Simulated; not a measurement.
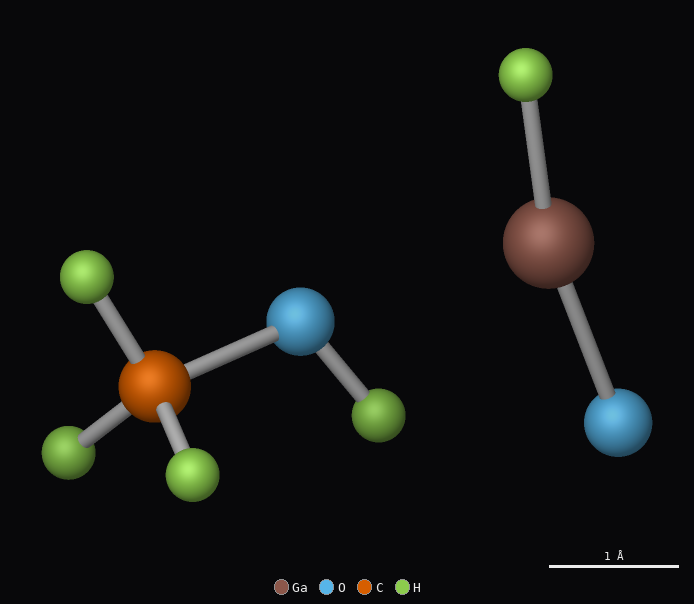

The picture shows the input geometry.

The calculation was set up as follows.

```yaml
crystal:
  periodic: [false, false, false]
  atoms:
    - {symbol: Ga, position_ang: [-0.779088, -1.099157, 1.400439]}
    - {symbol: O, position_ang: [-0.515233, 0.206738, -0.302063]}
    - {symbol: C, position_ang: [0.666332, 0.513755, -1.030284]}
    - {symbol: O, position_ang: [-0.999555, 0.332176, 2.238148]}
    - {symbol: H, position_ang: [-0.661301, 0.838299, 0.451131]}
    - {symbol: H, position_ang: [-0.616890, -2.547259, 0.933130]}
    - {symbol: H, position_ang: [0.528367, 1.436369, -1.598016]}
    - {symbol: H, position_ang: [1.528759, 0.623300, -0.366353]}
    - {symbol: H, position_ang: [0.848511, -0.304224, -1.726329]}
basis:
  gaussian: {orbitals: def2-TZVP}
hamiltonian: {xc: pbe0, dispersion: d4}
phonons: {temperatures: {t_min: 298.15, t_max: 900, t_step: 200}}
```

Output (its end):

```
mean field -57579.31823631 eV, -2116.0009165207 hartree, gradient 9.2e-7 eV, S^2 0.000000; 0 other end points of the search recorded, 0 dependent functions left out
the calculation of the forces begins
reference -57579.31826676 eV, -2116.0009176397 hartree; 29, 29 occupied and 142, 142 virtual orbitals, 1115 factors
these checks for a lower state are left out or cut short: stability, starts, cluster_reference, orbital_swaps, neighbouring_geometries, increment
1115 factors; their error is unknown
mean field -57579.31825449 eV, -2116.0009171887 hartree, gradient 9.2e-7 eV, S^2 0.000000; 0 other end points of the search recorded, 0 dependent functions left out
the calculation of the forces begins
reference -57579.31828493 eV, -2116.0009183074 hartree; 29, 29 occupied and 142, 142 virtual orbitals, 1115 factors
these checks for a lower state are left out or cut short: stability, starts, cluster_reference, orbital_swaps, neighbouring_geometries, increment
1115 factors; their error is unknown
mean field -57579.31825879 eV, -2116.0009173470 hartree, gradient 9.2e-7 eV, S^2 0.000000; 0 other end points of the search recorded, 0 dependent functions left out
the calculation of the forces begins
reference -57579.31828925 eV, -2116.0009184661 hartree; 29, 29 occupied and 142, 142 virtual orbitals, 1115 factors
Total energy: -57579.44281864 eV, -2116.0054948369 hartree
Atom 0 at    -0.779088    -1.099157     1.400439 Å, force     0.000895    -0.003221     0.002588 eV/Å
Atom 1 at    -0.515233     0.206738    -0.302063 Å, force    -0.000277    -0.000548    -0.004746 eV/Å
Atom 2 at     0.666332     0.513755    -1.030284 Å, force     0.001625    -0.001016    -0.000660 eV/Å
Atom 3 at    -0.999555     0.332176     2.238148 Å, force    -0.001021     0.001317    -0.000816 eV/Å
Atom 4 at    -0.661301     0.838299     0.451131 Å, force    -0.000059     0.002707     0.002420 eV/Å
Atom 5 at    -0.616890    -2.547259     0.933130 Å, force    -0.000450     0.000187    -0.000584 eV/Å
Atom 6 at     0.528367     1.436369    -1.598016 Å, force    -0.001253    -0.000416     0.001754 eV/Å
Atom 7 at     1.528759     0.623300    -0.366353 Å, force     0.001116     0.000159    -0.001483 eV/Å
Atom 8 at     0.848511    -0.304224    -1.726329 Å, force    -0.000577     0.000832     0.001526 eV/Å
Dipole moment:     0.425474    -0.416629    -0.749938 e Å
Vibrations: 90.46 123.19 128.78 200.90 280.66 494.95 574.70 850.47 898.89 1072.69 1143.08 1180.41 1385.46 1471.31 1491.38 1506.45 2090.42 3043.00 3118.04 3153.22 3293.70 cm⁻¹, zero-point energy 1.710497 eV
```

Timing: the PBE0-D4/def2-TZVP vibrational analysis behind this (9 atoms in its input) took 53 s on 4 threads (processor not recorded). The program was a development build.
